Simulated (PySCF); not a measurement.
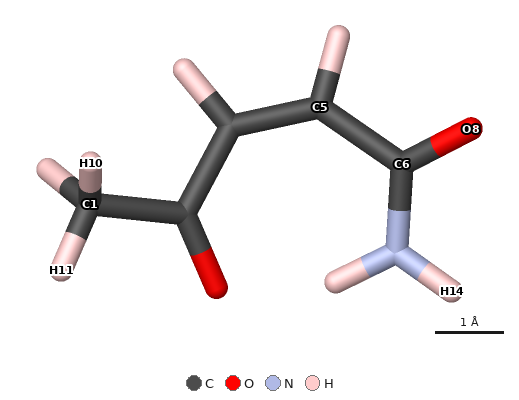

Fig. 1: The structure (stick view, seen at a tilt; atoms are numbered from 1 in the order of the input). Bond lengths as drawn: C–C 1.34 to 1.51 Å, C–H 1.08 to 1.09 Å, C–N 1.34 Å, C–O 1.21 to 1.22 Å and H–N 1.01 Å.

## C5H7NO2: excited-state calculation

C5H7NO2, computed with TDDFT PW91/aug-cc-pVDZ, vertical, gas phase, core orbitals frozen in the response (PySCF 2.14.0).

The geometry comes from this level: GFN2-xTB. It belongs to a series of runs on one base structure; here: PW91/aug-cc-pVDZ; 25 states; aux def2-universal-jkfit.

The program's output:
```
final grid: 127056 points
cycle   1  E = -399.5664287878  dE =  1.272e+00  |g| = 1.192e+00  |ddm| = 1.503e+01
cycle   2  E = -396.0716141297  dE =  3.495e+00  |g| = 3.542e+00  |ddm| = 9.259e+00
cycle   3  E = -399.6099607087  dE = -3.538e+00  |g| = 9.725e-01  |ddm| = 8.126e+00
cycle   4  E = -399.8386268018  dE = -2.287e-01  |g| = 2.855e-01  |ddm| = 2.184e+00
cycle   5  E = -399.8253110325  dE =  1.332e-02  |g| = 3.659e-01  |ddm| = 1.351e+00
cycle   6  E = -399.8576659221  dE = -3.235e-02  |g| = 3.709e-02  |ddm| = 7.982e-01
cycle   7  E = -399.8578490864  dE = -1.832e-04  |g| = 2.395e-02  |ddm| = 1.605e-01
cycle   8  E = -399.8579744039  dE = -1.253e-04  |g| = 8.001e-03  |ddm| = 5.566e-02
cycle   9  E = -399.8579897827  dE = -1.538e-05  |g| = 2.431e-03  |ddm| = 2.137e-02
cycle  10  E = -399.8579910693  dE = -1.287e-06  |g| = 9.659e-04  |ddm| = 6.474e-03
cycle  11  E = -399.8579912810  dE = -2.117e-07  |g| = 3.063e-04  |ddm| = 1.940e-03
cycle  12  E = -399.8579913033  dE = -2.231e-08  |g| = 6.901e-05  |ddm| = 6.947e-04
cycle  13  E = -399.8579913040  dE = -6.874e-10  |g| = 3.306e-05  |ddm| = 1.887e-04
cycle  14  E = -399.8579913041  dE = -1.737e-10  |g| = 2.023e-05  |ddm| = 1.409e-04
converged SCF energy = -399.8579913041

Static polarisability (au): isotropic 82.632, principal 54.335 81.072 112.488

Singlet excitations
state   eV       nm        f      main configurations
  1   2.5918    478.4   0.00592   H->L 0.99
  2   3.1675    391.4   0.00148   H-1->L 0.92
  3   3.3595    369.1   0.00356   H-2->L 0.91
  4   4.7570    260.6   0.00139   H->L+1 0.99
  5   5.0976    243.2   0.01500   H->L+2 0.85, H-3->L 0.13
  6   5.1999    238.4   0.21449   H-3->L 0.73, H->L+2 0.13
  7   5.3155    233.3   0.00531   H-1->L+1 0.68, H-2->L+1 0.26
  8   5.5142    224.8   0.01292   H-2->L+1 0.50, H-1->L+2 0.24, H-1->L+1 0.09
  9   5.6223    220.5   0.02213   H->L+3 0.48, H-1->L+2 0.48
 10   5.6980    217.6   0.03407   H->L+3 0.35, H-2->L+2 0.32, H-1->L+2 0.20
 11   5.7843    214.3   0.00074   H->L+4 0.99
 12   5.8716    211.2   0.03464   H-2->L+2 0.58, H-2->L+1 0.12
 13   6.1342    202.1   0.01005   H-1->L+3 0.98
 14   6.2066    199.8   0.00031   H->L+5 0.98
 15   6.2797    197.4   0.01222   H-1->L+4 0.96
 16   6.2929    197.0   0.00550   H-2->L+3 0.96
 17   6.3716    194.6   0.00087   H-5->L 0.80, H-6->L 0.17
 18   6.3931    193.9   0.00508   H-6->L 0.37, H-4->L 0.28, H-2->L+4 0.13
 19   6.4314    192.8   0.00645   H->L+6 0.96
 20   6.4506    192.2   0.00992   H-2->L+4 0.78, H-6->L 0.15
 21   6.5037    190.6   0.00388   H->L+7 0.90
 22   6.5488    189.3   0.00966   H-3->L+1 0.46, H-6->L 0.15, H-3->L+2 0.10
 23   6.6910    185.3   0.00189   H-3->L+2 0.27, H->L+8 0.23, H-4->L 0.22
 24   6.7020    185.0   0.01226   H->L+8 0.47, H-3->L+2 0.31, H-1->L+5 0.12
 25   6.7206    184.5   0.00088   H->L+9 0.98

Triplet excitations (Tamm-Dancoff, eV): 2.3583 2.7839
```

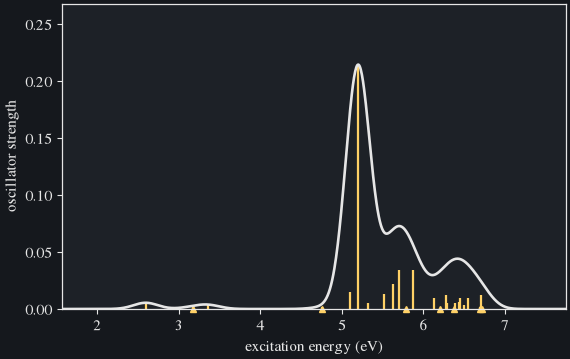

Fig. 2: Computed excitations as sticks (degenerate states added up, dark ones marked on the axis), with a Gaussian envelope of 0.35 eV full width at half maximum, scaled to the tallest. Of the 25 states the lowest lies at 2.59 eV (f = 0.006); the strongest line is at 5.20 eV, or 238 nm (f = 0.214).

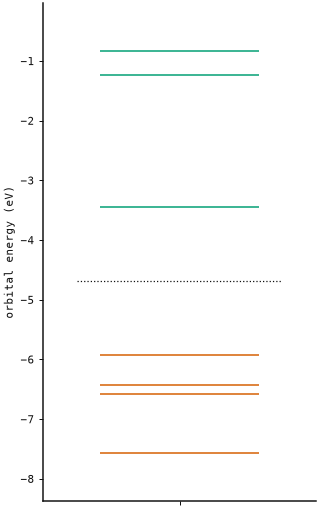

Fig. 3: Orbital energies near the frontier; the dotted line parts filled from empty levels, and levels within 0.02 eV of each other stand side by side. Highest filled −5.93 eV, lowest empty −3.45 eV, 2.48 eV apart.

This output came from the following input.

Input:
```
{"job": {"kind": "uv", "xc": "PW91", "basis": "aug-cc-pVDZ", "nstates": 25, "ntriplets": 2, "tda": false, "scf": {"aux": "def2-universal-jkfit"}}, "charge": 0, "multiplicity": 1}
C     -2.086569     0.356115     1.338537
C     -1.090422    -0.006662     0.269775
O     -1.255738    -0.966818    -0.455036
C      0.044758     0.932585     0.187964
C      1.277550     0.754461    -0.300213
C      1.976581    -0.450025    -0.848371
N      1.226560    -1.367844    -1.479534
O      3.186804    -0.527475    -0.743906
H     -2.556932     1.305100     1.085644
H     -1.582637     0.474950     2.295730
H     -2.850695    -0.412860     1.414150
H     -0.174657     1.896206     0.633739
H      1.974671     1.580338    -0.211530
H      1.691072    -2.196982    -1.814040
H      0.215241    -1.363100    -1.394819
```

The first line tells a small driver script what to run in PySCF; the rest is the geometry in Å.

Command:
```bash
OMP_NUM_THREADS=1 python <driver script> task.json out
```

Results in brief:

```tsv
quantity	value
outcome	converged
total energy	−399.857991 hartree
HOMO	−5.93 eV
LUMO	−3.45 eV
dipole moment	4.07 D
mean polarisability	82.63 a.u.
lowest singlet excitation	2.59 eV
hardware	1 CPU thread, shared host
wall time	81 s
peak memory	0.71 GiB
```

Notes:

Settings noted for this run: PW91/aug-cc-pVDZ; 25 states; aux def2-universal-jkfit.

Hardware used: one thread of Intel Xeon Platinum 8488C. The machine was shared with other jobs.
